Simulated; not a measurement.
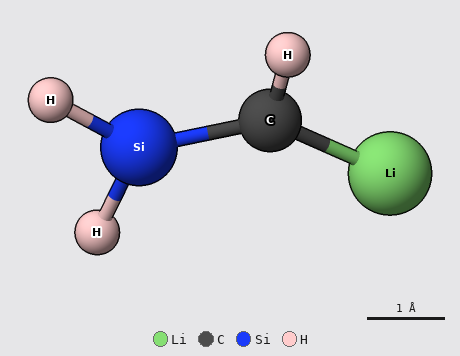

This is the input geometry for a relaxation of CH$_{3}$LiSi. Style: ball-and-stick. Shown from a free direction.

The run was meant to prepare an end point of a later path (hydrogen shift) calculation, from a guessed geometry; whether the relaxed structure still is that end point isn't judged here.

Theory: UKS B3LYP/def2-SVPD.

Input
```yaml
crystal:
  periodic: [false, false, false]
  atoms:
    - { symbol: Li, position_ang: [-1.86697, -1.16927, -1.2993] }
    - { symbol: C, position_ang: [-0.56062, -0.66712, -0.03375] }
    - { symbol: Si, position_ang: [0.60992, 0.61508, 0.16048] }
    - { symbol: H, position_ang: [-0.53181, -1.37365, 0.81039] }
    - { symbol: H, position_ang: [0.75337, 1.68072, -0.85013] }
    - { symbol: H, position_ang: [1.59612, 0.91423, 1.21231] }
magnetization:
  spin_polarized: true
basis:
  gaussian: { orbitals: def2-SVPD }
hamiltonian:
  xc: b3lyp
relax:
  f_tol: 0.02
  max_steps: 50
```

Run as
```bash
dft run input.yaml --threads 2 --pin off --max-ram 3072MiB --backend cpu --events-out ev --progress --plain --runs-dir out
```

Predict the outcome.

The atom that moves furthest after the best rigid fit is Li1 (0.39 Å). Largest moves by element: Li 0.39 Å, H 0.23 Å, C 0.16 Å, Si 0.08 Å. Near-neighbour distances that change, for instance: C2–Si3 1.747 → 1.718 Å, Li1–C2 1.887 → 1.915 Å, Si3–H6 1.473 → 1.499 Å, Si3–H5 1.476 → 1.496 Å. Bond angles that change, for instance: Li1–C2–Si3 137.2° → 116.5°, Li1–C2–H4 111.2° → 128.9°, Si3–C2–H4 111.6° → 114.6°. The energy falls by 0.086 eV in 7 accepted moves (8 points after the start). Largest force component: 0.93 eV/Å at the start, 0.013 eV/Å at the end. The line search rejected the trial step at point 4 of the run, counted from 0.

Step by step:

```
step  E − E(0), eV  largest force component, eV/Å      note
   0        0.0000                         0.9261          
   1       -0.0549                         0.3721          
   2       -0.0719                         0.1721          
   3       -0.0782                         0.1219          
   4       -0.0731                         0.1745  rejected
   5       -0.0833                         0.0417          
   6       -0.0834                         0.1235          
   7       -0.0857                         0.0338          
   8       -0.0858                         0.0132
```

Final geometry:

```xyz
6

Li   -1.6973   -0.8482   -1.4277
C    -0.5437   -0.7606    0.0978
Si    0.5575    0.5570    0.1509
H    -0.4835   -1.4429    0.9594
H     0.5816    1.5636   -0.9558
H     1.5852    0.9311    1.1755
```

After the run, drawn alike:

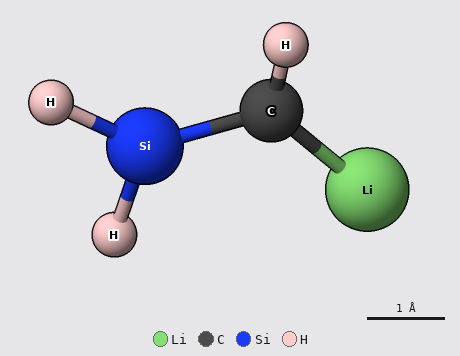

The B3LYP/def2-SVPD relaxation behind this (6 atoms in its input) took 18 s on 2 threads of Arm Neoverse V2, with a peak memory of 0.18 GiB. The host was shared, so the time is rough. The program was a development build.
